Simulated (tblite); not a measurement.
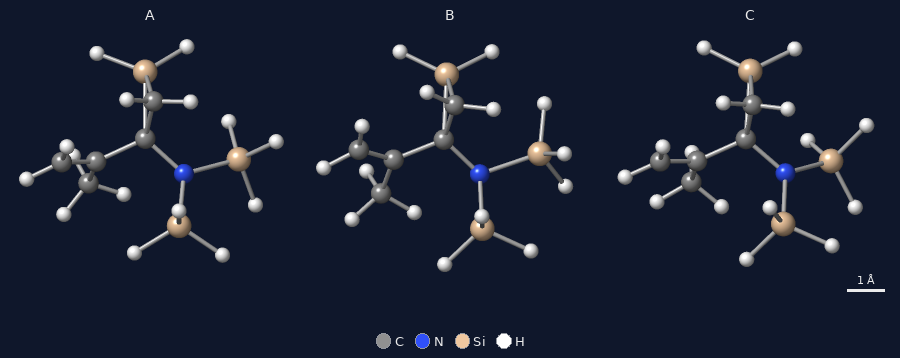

3 geometries from one relaxation of C5H15NSi3, in shuffled order. The picture is a ball-and-stick view, seen face on.

All numbers below come from GFN2-xTB geometry optimisation, gas phase in tblite 0.8.0. 

**Order the frames from highest to lowest energy.**

B, A, C. They are steps 0, 55, 140, at +20.2 kcal/mol, +1.95 kcal/mol relative to the last. The largest move after the best rigid fit is that of an H atom, 1.85 Å. Largest moves by element: H 1.85 Å, Si 0.60 Å, C 0.51 Å, N 0.45 Å. Among the contacts that change: Si–Si 3.333 → 3.437 Å, N–Si 1.799 → 1.742 Å, C–H 1.131 → 1.082 Å, C–Si 1.862 → 1.908 Å. Among the angles between lasting bonds that change: Si–N–Si 107.1° → 125.5°, Si–C–H 111.4° → 122.4°, C–Si–H 111.5° → 119.2°. Among other motions, torsion angles change about C–C by about 20°. The energy falls by 20.2 kcal/mol in 140 geometry steps.

Timing: the GFN2-xTB geometry optimisation behind this (24 atoms in its input) took 3.2 s on one thread of Arm Neoverse N1, with a peak memory of 0.18 GiB. The host was shared with other jobs.
